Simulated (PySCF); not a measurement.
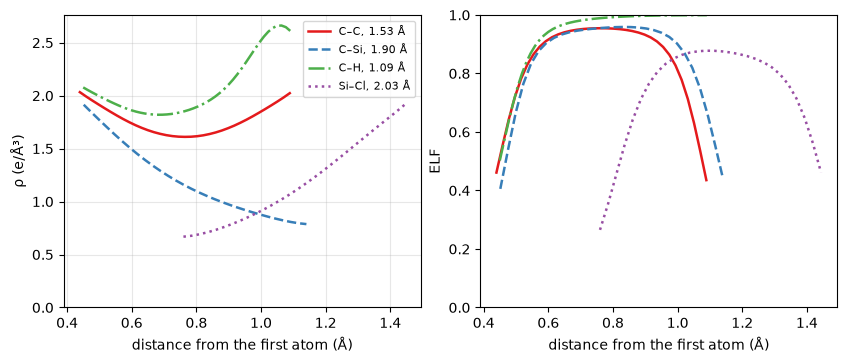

C₅H₁₁ClSi (SMILES Cl[SiH]1CCCCC1). Electron density and electron localisation function along straight lines between neighbouring atoms. The curves leave out the atomic cores.

Geometry: GFN2-xTB.

The calculation used BP86/pcSseg-1, SCF density, gas phase, non-relativistic in PySCF.

Input file:

```
{"job": {"kind": "nmr", "xc": "BP86", "basis": "pcSseg-1", "pop": false}, "charge": 0, "multiplicity": 1}
Cl     2.660377     1.012846    -1.326040
Si     1.505224     0.804087     0.325471
C     -0.189059     1.636218     0.078382
C     -1.304743     0.617199     0.317369
C     -1.215084    -0.571424    -0.638963
C      0.020120    -1.483043    -0.465821
C      1.034038    -1.018795     0.584783
H      2.252121     1.340410     1.465812
H     -0.321173     2.477824     0.758916
H     -0.287533     2.036444    -0.932369
H     -2.273867     1.101271     0.167965
H     -1.272782     0.269315     1.351046
H     -2.119372    -1.172277    -0.519602
H     -1.227415    -0.177282    -1.657755
H     -0.311322    -2.490794    -0.203506
H      0.537440    -1.560599    -1.424105
H      1.903069    -1.676135     0.537151
H      0.609960    -1.145264     1.581266
```

Command:

```sh
OMP_NUM_THREADS=1 python ens_run.py task.json out
```

### What can be read from the curves?

C–C (1.53 Å): ρ is about 1.6 e/Å³ halfway; the ELF peaks at about 0.95 between the atoms, as expected for a shared electron pair.
C–Si (1.90 Å): the density is about 0.92 e/Å³ at the midpoint; the ELF peaks at about 0.95 between the atoms (a covalent bond).
C–H (1.09 Å): the density is about 1.9 e/Å³ at the midpoint; the ELF climbs to about 1 towards the hydrogen, as it does in any bond to H; a covalent bond by its length.
Si–Cl (2.03 Å): ρ is about 0.93 e/Å³ halfway; the ELF peaks at about 0.90 between the atoms; a polar covalent bond.

The BP86/pcSseg-1 NMR shielding run behind this (18 atoms in its input) needed 32 s of wall time on one thread of Intel Xeon 6975P-C, with a peak memory of 0.71 GiB. The host was shared, so the time is rough.
